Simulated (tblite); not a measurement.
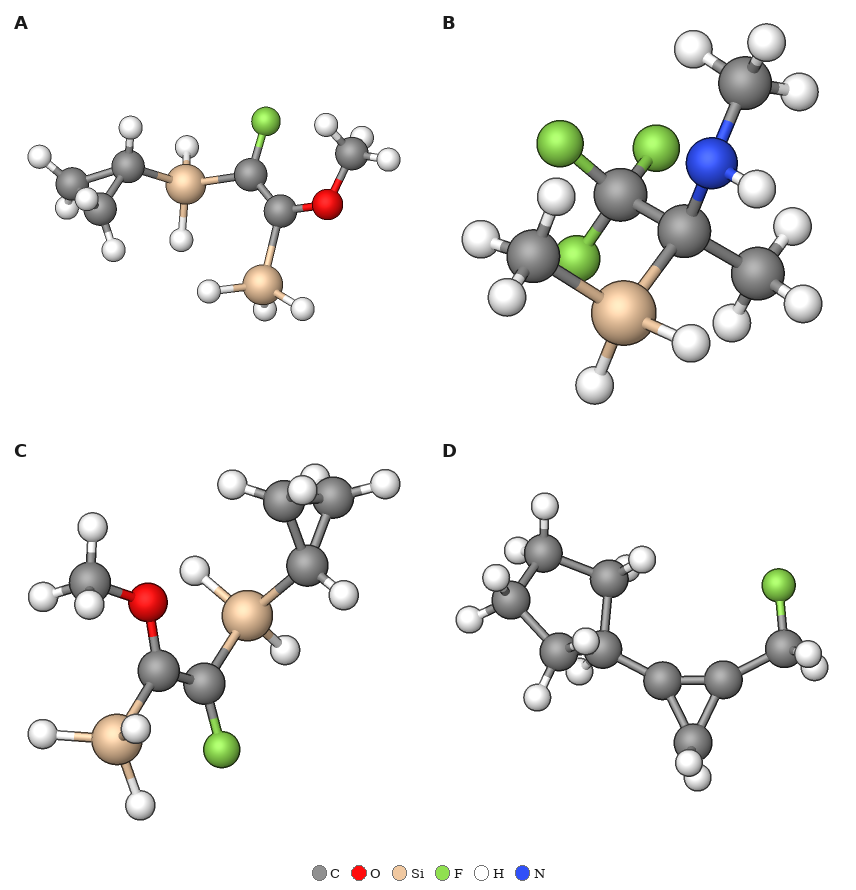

Figure made from data computed with tblite.

**Which panel belongs to which SMILES?**
(1) CN[C@@](C)([SiH2]C)C(F)(F)F
(2) CO/C([SiH3])=C(\F)[SiH2]C1CC1
(3) FCC1=C(C2CCCC2)C1
(4) CO/C([SiH3])=C(/F)[SiH2]C1CC1

A is (2), B is (1), C is (4), D is (3).

Run times: 4 timed runs behind this (inputs of 22 to 23 atoms) needed 1 to 1.4 s of wall time each, on one thread of Arm Neoverse V1. The hosts were shared with other jobs, which can slow a run.
